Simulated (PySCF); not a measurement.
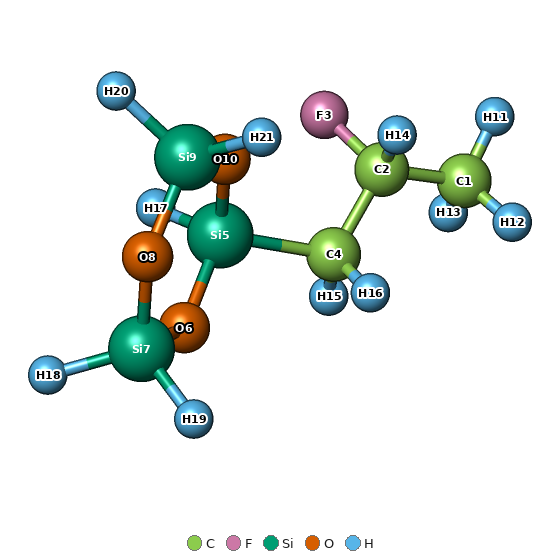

Geometry used (C₃H₁₁FO₃Si₃, SMILES C[C@@H](F)C[SiH]1O[SiH2]O[SiH2]O1).

GIAO shifts, PBE0/pcSseg-1 (IEF-PCM chloroform) with PySCF, at a PBE0-D3(BJ)/def2-SVP geometry (no frequency check), against TMS for ²⁹Si and H₂O for ¹⁷O computed at the same level (¹⁷O: a single water molecule, while the usual scale starts at liquid water and gives values some tens of ppm lower). fully decoupled, line heights follow the number of nuclei, widths are arbitrary (no quadrupolar broadening); values of one conformer, averaged over methyl-type rotors and exact or near symmetry; other conformers aren't averaged in.

Question: How many ²⁹Si lines appear, and where?

Answer: 3 signals.


| δ (ppm) | nuclei | atoms |
| --- | --- | --- |
| −17.3 | 1 | Si5 |
| −32.6 | 1 | Si9 |
| −33.2 | 1 | Si7 |

The order of signals that lie close, as those under 3 ppm apart, is within the error of the method.

Question: Which ¹⁷O signals does it give?

Answer: 3 signals.


| δ (ppm) | nuclei | atoms |
| --- | --- | --- |
| 97.4 | 1 | O6 |
| 95.2 | 1 | O10 |
| 88.6 | 1 | O8 |

The order of signals that lie close, as those under 3 ppm apart, is within the error of the method.

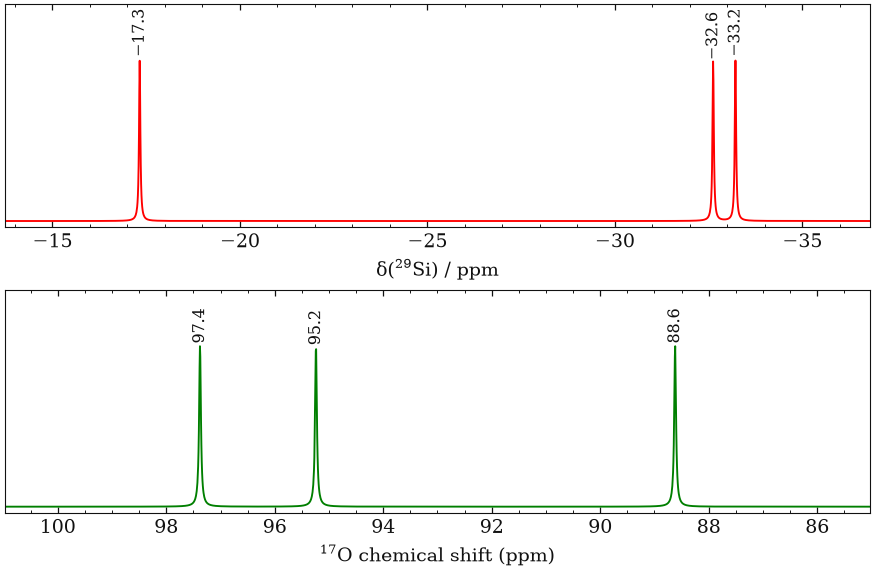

Time and hardware: the PBE0/pcSseg-1 NMR shielding run behind this (21 atoms in its input) took 45 s on one thread of AMD EPYC 9R14, with a peak memory of 1.4 GiB. The host was shared with other jobs.
